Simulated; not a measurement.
System: a free Np atom, configuration [Rn] 5f4 7s2 7p1 (5f5/2: 4, 7p1/2: 1). The calculation used the in-house radial solver at this level: Dirac Kohn-Sham, relativistic LDA (MacDonald-Vosko exchange, VWN5 correlation), spin-unpolarised, spherical densities, finite nucleus.

```
Z 93
configuration [Rn] 5f4 5f0 7s2 7p1 7p0
relativity Dirac
functional lda_x_rel,vwn5
spin unpolarised
j_filling energy
nucleus finite rms 5.7436 fm
c 137.035999084
```

Wanted: the large and small radial components of the 7s1/2 spinor.

The spinor has κ = −1: the large component has l = 0 and 6 radial nodes (r = 0.0152, 0.0626, 0.161, 0.351, 0.745 and 1.71 bohr), the small one has l = 1. The small component carries 0.0042 % of the norm; ⟨r⟩ = 3.83 bohr and the eigenvalue is −5.42 eV.

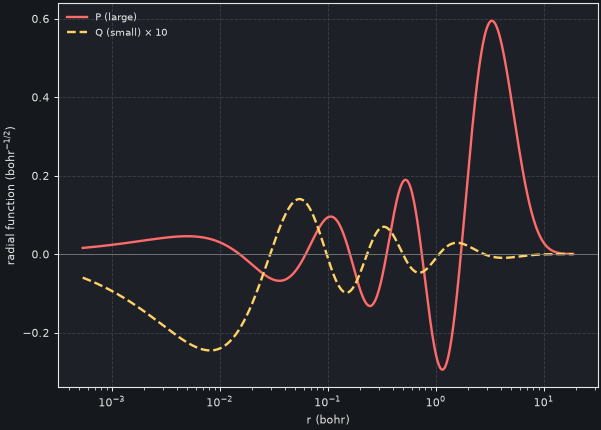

The run behind this took 0.57 s on one thread (processor not recorded).
